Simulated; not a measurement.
**CH8BNSi2: single point in a Gaussian basis in Python**

Wanted for CH8BNSi2: a single point in a Gaussian basis.

Program: an electronic-structure code, driven from Python. Level of theory: PBE0+D3(BJ)/def2-TZVP. These are calculated values, not measurements.

## 1. Starting point

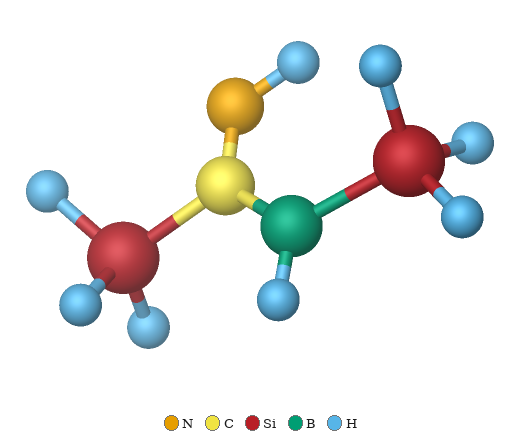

The starting structure, viewed from a chosen angle; nitrogen amber, carbon yellow, silicon red, boron teal, hydrogen blue.

The script holds or builds the structure itself.

## 2. The script

energy_ch8bnsi2.py reads:

```python
"""Single point of CH8BNSi2 in a Gaussian basis."""

import warnings

import dft as az

params = {
    "basis_set": "def2-TZVP",
    "xc": "pbe0",
    "vdw": "d3bj",
}

warnings.simplefilter("ignore", az.DeckWarning)

mol = (
    az.Crystal.molecule()
    .atom("N", (-0.2083, -0.2568, 1.6979))
    .atom("C", (0.1759, -0.5485, 0.5231))
    .atom("Si", (0.9868, -2.1725, 0.3091))
    .atom("B", (0.0429, 0.3699, -0.7535))
    .atom("Si", (-0.9201, 2.0821, -0.7051))
    .atom("H", (-0.7517, 0.6904, 1.8592))
    .atom("H", (2.1297, -2.0502, -0.6603))
    .atom("H", (0.0821, -3.1537, -0.1481))
    .atom("H", (1.5859, -2.5847, 1.6548))
    .atom("H", (0.3733, -0.0132, -1.7728))
    .atom("H", (-2.308, 1.9115, -0.1794))
    .atom("H", (-0.1711, 2.989, 0.2412))
    .atom("H", (-0.997, 2.7022, -2.0512))
)

base = (
    mol.calculation()
    .basis(gaussian=params["basis_set"])  # atom-centred Gaussian functions
    .functional(params["xc"], dispersion=params["vdw"])
)
trace = []
out = base.session().plan().execute(on_event=trace.append)
report = out.report
for event in trace:
    if event["event"] == "mean_field_evaluation" and event["data"]["evaluation"] <= 25:
        print("pass {evaluation:3d}  E = {energy_ev:.6f} eV  gradient {gradient_ev:.1e}".format(**event["data"]))

print(f"E = {report['free_energy_ev']:.6f} eV = {report['free_energy_ev'] / 27.211386246:.7f} Ha")
print("converged:", report["converged"], " doubts:", report["published_state_doubts"] or "none")

state = report["mean_field"]["state"]
print(f"mean field: {state['energy']['hartree']:.7f} Ha, <S^2> = {abs(state['spin_squared']):.4f}, stability: {state.get('stability', {}).get('kind')}")
```

## 3. Launch

Launch:

```console
> python energy_ch8bnsi2.py
```

The program printed:

```text
pass   1  E = -19072.372639 eV  gradient 4.4e+01
pass   2  E = -19068.271537 eV  gradient 6.0e+01
pass   3  E = -19076.667354 eV  gradient 1.2e+01
pass   4  E = -19076.937196 eV  gradient 6.9e+00
pass   5  E = -19077.041895 eV  gradient 1.2e+00
pass   6  E = -19077.045037 eV  gradient 2.5e-01
pass   7  E = -19077.042320 eV  gradient 2.5e-01
pass   8  E = -19077.042499 eV  gradient 4.6e-02
pass   9  E = -19077.110272 eV  gradient 3.0e-01
pass  10  E = -19077.110388 eV  gradient 3.9e-02
pass  11  E = -19077.110390 eV  gradient 1.5e-02
pass  12  E = -19077.110390 eV  gradient 1.6e-03
pass  13  E = -19077.110390 eV  gradient 5.4e-04
pass  14  E = -19077.110390 eV  gradient 8.8e-05
pass  15  E = -19077.110390 eV  gradient 9.8e-05
pass  16  E = -19077.110390 eV  gradient 3.1e-05
pass  17  E = -19077.110390 eV  gradient 3.1e-05
E = -19077.390113 eV = -701.0811555 Ha
converged: True  doubts: none
mean field: -701.0708774 Ha, <S^2> = 0.0000, stability: minimum
```

Run time: 9.5 s. Hardware: 1 thread of Arm Neoverse V2, shared host; peak memory 0.47 GiB.

Lines on the test bed's own set-up are left out of the output.

## 4. The run's own record

The report of the run holds:

| item | value |
| --- | --- |
| SCF cycles in all | 17 |
| orbitals | 215 |
| total energy (eV) | -19077.39011 |

## 5. The same input on the command line

The engine's input of that run, saved to a file, gives the whole log.

input.yaml reads:

```yaml
crystal:
  periodic: [false, false, false]
  atoms:
    - { symbol: "N", position_ang: [-0.2083, -0.2568, 1.6979] }
    - { symbol: C, position_ang: [0.1759, -0.5485, 0.5231] }
    - { symbol: Si, position_ang: [0.9868, -2.1725, 0.3091] }
    - { symbol: B, position_ang: [0.0429, 0.3699, -0.7535] }
    - { symbol: Si, position_ang: [-0.9201, 2.0821, -0.7051] }
    - { symbol: H, position_ang: [-0.7517, 0.6904, 1.8592] }
    - { symbol: H, position_ang: [2.1297, -2.0502, -0.6603] }
    - { symbol: H, position_ang: [0.0821, -3.1537, -0.1481] }
    - { symbol: H, position_ang: [1.5859, -2.5847, 1.6548] }
    - { symbol: H, position_ang: [0.3733, -0.0132, -1.7728] }
    - { symbol: H, position_ang: [-2.308, 1.9115, -0.1794] }
    - { symbol: H, position_ang: [-0.1711, 2.989, 0.2412] }
    - { symbol: H, position_ang: [-0.997, 2.7022, -2.0512] }
basis:
  gaussian: { orbitals: def2-TZVP }
hamiltonian:
  xc: pbe0
  dispersion: d3bj
```

Launch:

```console
> dft run input.yaml --threads 1 --pin off --max-ram 4096MiB --backend cpu --events-out ev --progress --plain --runs-dir out
```

The program printed:

```text
Warning: RAYON_NUM_THREADS=1 ignored (pool sized by the plan → 1); use --threads N
Engine: dft, aarch64-unknown-linux-gnu
Functional definition: PBE0
  parameter a = 0.25
  parameter kappa = 0.804
  parameter beta = 0.06672455060314922
  exchange = (1 - a)*pbe_x(kappa = kappa, mu = beta*pi^2/3) + a*exact_x
  correlation = pbe_c(beta = beta)
1392 factors; their error is unknown
mean field evaluation 1: about -19072.3726 eV, gradient 4.4e1 eV
mean field evaluation 2: about -19068.2715 eV, gradient 6.0e1 eV
mean field evaluation 4: about -19076.9372 eV, gradient 6.9e0 eV
mean field evaluation 8: about -19077.0425 eV, gradient 4.6e-2 eV
mean field evaluation 16: about -19077.1104 eV, gradient 3.1e-5 eV
mean field -19077.11039035 eV, -701.0708759154 hartree, gradient 3.1e-5 eV, S^2 0.000000; 0 other end points of the search recorded, 0 dependent functions left out
reference -19077.11042981 eV, -701.0708773656 hartree; 27, 27 occupied and 188, 188 virtual orbitals, 1392 factors
Total energy: -19077.39011317 eV, -701.0811555394 hartree
```

Wall time 9.1 s (1 thread of Arm Neoverse V2, shared host); peak memory 0.4 GiB.

Script and command line differ by 0.000 meV in the energy.

## 6. What came out

```
    quantity           value
total energy  -19077.3901 eV
```

What this shows: The run converged in 17 cycles with 215 orbitals. Caveats:
- The geometry is a force-field or estimated start, not a minimum of this method, and the basis set is short of its limit.
- Early passes use coarser integrals and grids, so their energies can't be compared with the last.
